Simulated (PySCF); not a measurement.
Run report: CH$_{4}$N$_{2}$S, single-point calculation

CH$_{4}$N$_{2}$S, SMILES NC(N)=S, computed with PBE/ccECP-cc-pVDZ, RKS, core potentials ccecp (PySCF 2.14.0).

The geometry comes from this level: PBE0-D4/def2-TZVP.

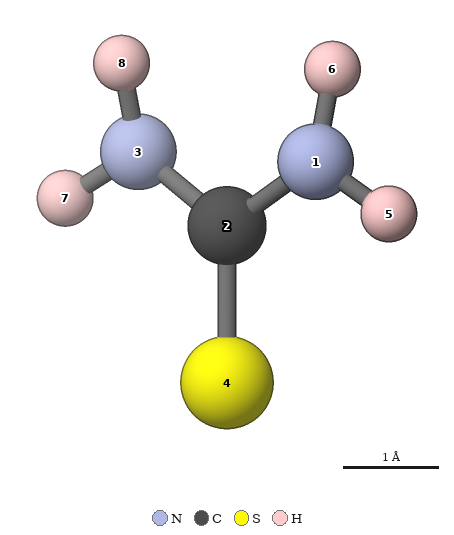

*The structure (ball-and-stick view, seen at a tilt; atoms are numbered from 1 in the order of the input).*

Bond lengths as drawn: C–N 1.35 Å, C–S 1.66 Å and H–N 1.00 to 1.01 Å.

Input (job.py):
```python
# NC(N)=S
from pyscf import gto, dft

mol = gto.M(
    atom='''
N      0.139170     1.124690    -0.314810
C     -0.211140    -0.183550    -0.349750
N      0.125480    -0.894630     0.753200
S     -0.991870    -0.862260    -1.643000
H     -0.222080     1.691000    -1.061710
H      0.309600     1.581210     0.566090
H     -0.004930    -1.888350     0.685650
H      0.855790    -0.568120     1.364330
''',
    charge=0,
    spin=0,
    max_memory=1860,
    ecp='ccecp',
    basis='ccecp-cc-pvdz',
    verbose=3,
)

myscf = dft.RKS(mol)
myscf.xc = 'pbe'
myscf.conv_tol = 1e-10
myscf.grids.level = 4
myscf.kernel()
if not myscf.converged:
    myscf = myscf.newton().run(myscf.mo_coeff, myscf.mo_occ)

e_tot = myscf.e_tot
print('E(%s) = %.9f' % ('PBE', e_tot))
```

Run as:
```bash
OMP_NUM_THREADS=1 python job.py
```

Log:
```
converged SCF energy = -38.0950332324932
E(PBE) = -38.095033232
```

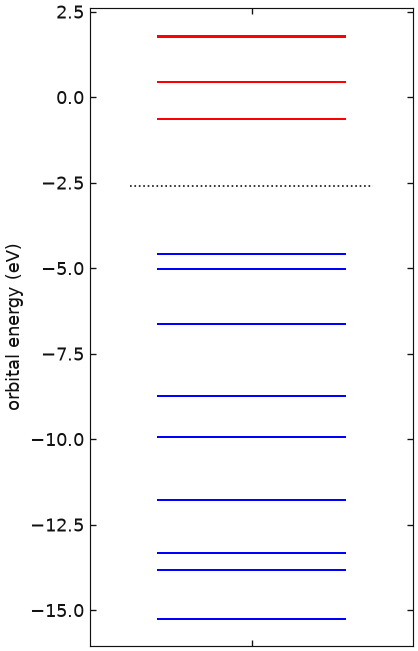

*Orbital energies near the frontier; the dotted line parts filled from empty levels, and levels within 0.02 eV of each other stand side by side.*

Highest filled −4.58 eV, lowest empty −0.63 eV, 3.95 eV apart.

Results in brief:

- outcome: converged
- total energy: −38.095033 hartree
- basis functions: 72
- HOMO: −4.58 eV
- LUMO: −0.63 eV
- dipole moment: 5.12 D
- hardware: 1 thread of Arm Neoverse V1, 24 GiB of memory available, shared host
- wall time: 14 s
- peak memory: 0.35 GiB
